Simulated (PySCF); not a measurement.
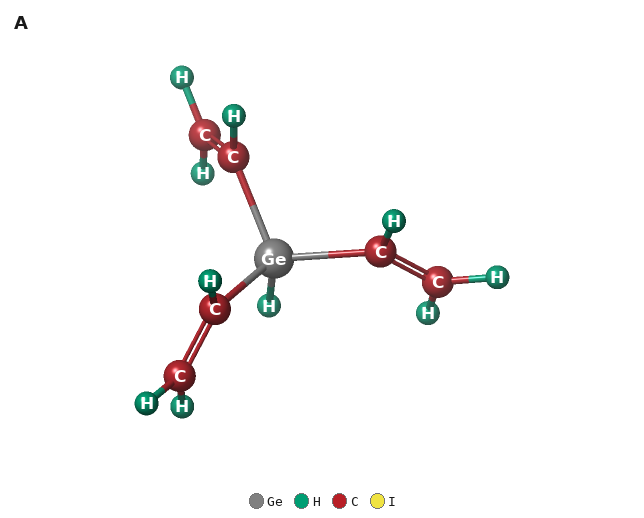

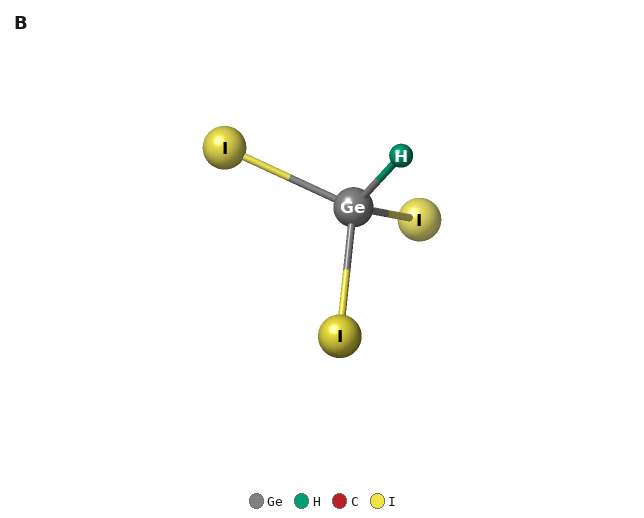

Two related species, optimised with PBE0-D3(BJ)/def2-SVP; properties computed with PySCF 2.14.0. Both: charge 0, singlet.

> Identify both.

A is GeH(vinyl)3, B is GeHI3.

Compare them. With PBE0/def2-SVPD: dipole moment (D), HOMO–LUMO gap (eV), HOMO energy (Kohn–Sham orbital) (eV), lowest vertical singlet excitation (eV), mean static polarisability (bohr³). With PBE0-D3(BJ)/def2-SVP: mean Ge–H length (Å).

```
                               quantity      A      B
                      dipole moment (D)   0.38   0.67
                     HOMO–LUMO gap (eV)   7.21   4.85
   HOMO energy (Kohn–Sham orbital) (eV)  −7.68  −7.69
lowest vertical singlet excitation (eV)   5.85   3.70
     mean static polarisability (bohr³)  105.5  141.4
                   mean Ge–H length (Å)  1.543  1.534
```

Each is one conformer, and no frequency run is at hand to confirm it as a minimum.

Wall times with 5 to 17 atoms in the input: PBE0-D3(BJ)/def2-SVP geometry optimisation (2 runs), 2.9 to 5.4 min each; TDDFT PBE0/def2-SVPD (2 runs), 3 to 5.3 min each. They ran on one thread of Intel Xeon at 2.5 GHz. This isn't a like-for-like benchmark. The hosts were shared with other jobs, which can slow a run.
